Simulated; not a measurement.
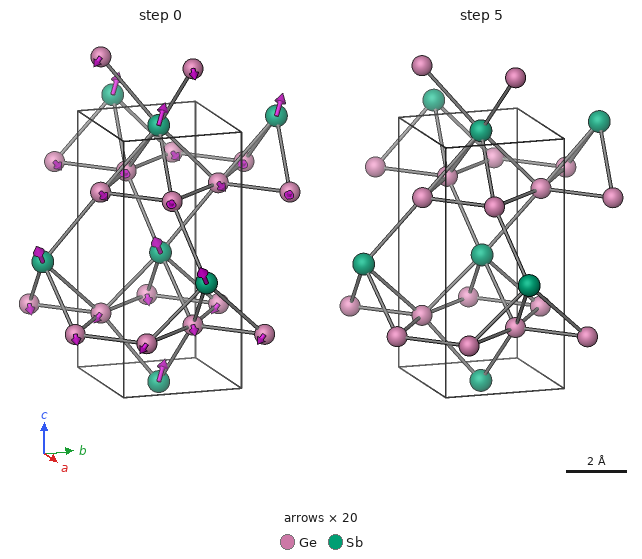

The structure of crystalline Ge2Sb (a generated structure, set up in Cmc2_1) (coarse preliminary run) before (left) and after (right) a relaxation, at one scale. The purple arrows give the displacements (the part carried along by the change of the cell is left out), 20 times their true length.

Style: ball-and-stick. Shown: the cell of the calculation, slightly off an axis.

Method: DFT PBE, scalar-relativistic, plane waves, PAW.

Input
```yaml
crystal:
  lattice:
    - [3.048545841, -2.7727707804, 0.0]
    - [3.048545841, 2.7727707804, 0.0]
    - [0.0, 0.0, 8.9260150095]
  atoms:
    - { symbol: Ge, position: [0.6048412253, 0.9576057444, 0.7562750123] }
    - { symbol: Ge, position: [0.3951587747, 0.0423942556, 0.2562750123] }
    - { symbol: Ge, position: [0.0423942556, 0.3951587747, 0.7562750123] }
    - { symbol: Ge, position: [0.9576057444, 0.6048412253, 0.2562750123] }
    - { symbol: Sb, position: [0.4869372297, 0.5130627703, 0.4869275259] }
    - { symbol: Sb, position: [0.5130627703, 0.4869372297, 0.9869275259] }
basis:
  ecutwfc: 420
kpoints:
  mp_grid: { grid: [4, 4, 2] }
hamiltonian:
  xc: pbe
scf:
  occupations: { method: gaussian, width: 0.1 }
  lower_state_search: "off"
output:
  forces: true
  stress: true
  eigenvalues: true
relax:
  adjacent_minimum: "off"
  f_tol: 0.04
  max_steps: 70
  cell: { stress_tol: 0.4 }
```

Command:
```bash
dft run input.yaml --threads 1 --pin off --max-ram 2560MiB --backend cpu --events-out ev --progress --plain --runs-dir out
```

### What changed between the two?

After 4 accepted moves (5 points after the start) the energy has fallen by 30.2 meV per cell of the calculation. The largest force component goes from 0.024 to 0.011 eV/Å. Pressure: −0.69 GPa at the start and −0.01 GPa at the end. At 1 point the geometry stayed and the basis and grid were re-selected for the new cell (energy shift of 0.6 meV per cell of the calculation at most each time). The largest moves relative to the cell, 0.043 Å, are those of Sb5 and Sb6. Sb5 goes along [1 −1 1]. By element the largest moves are Sb 0.043 Å, Ge 0.022 Å. Cell: a = b 4.121 → 4.134 Å (+0.3 %), c 8.926 → 8.697 Å (−2.6 %), γ 84.6° → 83.6°. Volume −2.1 %. Near-neighbour distances that change, for instance: Ge1–Sb5 3.089 → 3.027 Å, Ge1–Ge3 2.799 → 2.786 Å, Ge1–Ge3 (another image) 2.668 → 2.678 Å, Ge1–Sb6 2.878 → 2.886 Å. Among the angles between lasting bonds that change: Ge1–Sb5–Ge3 67.4° → 70.3°, Sb5–Ge2–Sb6 96.8° → 94.7°, Ge1–Sb5–Ge2 96.8° → 94.8°. The space group stays Cmc2_1 (No. 36).

Limits of the set-up: the k-point mesh is coarse for a cell with partly filled bands.

Cost: the PBE cell relaxation behind this (6 atoms in its input) took 31 s of wall time on one thread of Intel Xeon Platinum 8488C (Sapphire Rapids), with a peak memory of 0.47 GiB. The host was shared, so the time is rough. The program was a development build.
